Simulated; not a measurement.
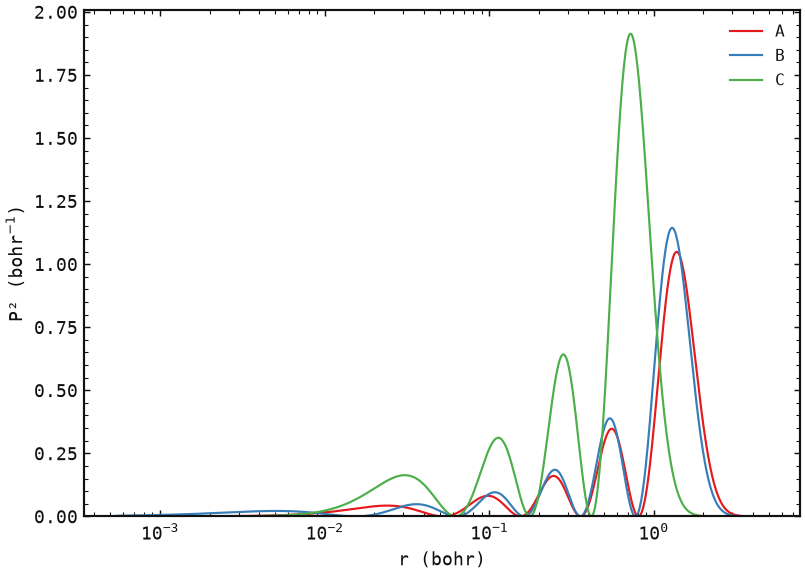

The U⁹⁺ ion in the configuration [Xe] 4f14 5d10 6s1 6p4 (6p1/2: 2, 6p3/2: 2). Method: Dirac Kohn-Sham, BLYP, spin-unpolarised, spherical densities, finite nucleus; computed with the in-house radial solver.

```
Z 92
configuration [Xe] 4f14 5d10 6s1 6p2 6p2
relativity Dirac
functional b88,lyp
spin unpolarised
j_filling energy
nucleus finite rms 5.8571 fm
c 137.035999084
```

The plot shows the radial probability densities P² (large components) of 6p1/2, 6s and 5p3/2.

Q: Which curve belongs to which orbital?

Answer: A is 6p1/2; B is 6s; C is 5p3/2. 5p3/2: outer maximum at 0.722 bohr, ⟨r⟩ = 0.766 bohr, 3 nodes, eigenvalue −317.6 eV; 6s: outer maximum at 1.29 bohr, ⟨r⟩ = 1.35 bohr, 5 nodes, eigenvalue −158.7 eV; 6p1/2: outer maximum at 1.38 bohr, ⟨r⟩ = 1.45 bohr, 4 nodes, eigenvalue −137.8 eV.

Cost: the run behind this took 0.22 s of wall time on one thread (processor not recorded).
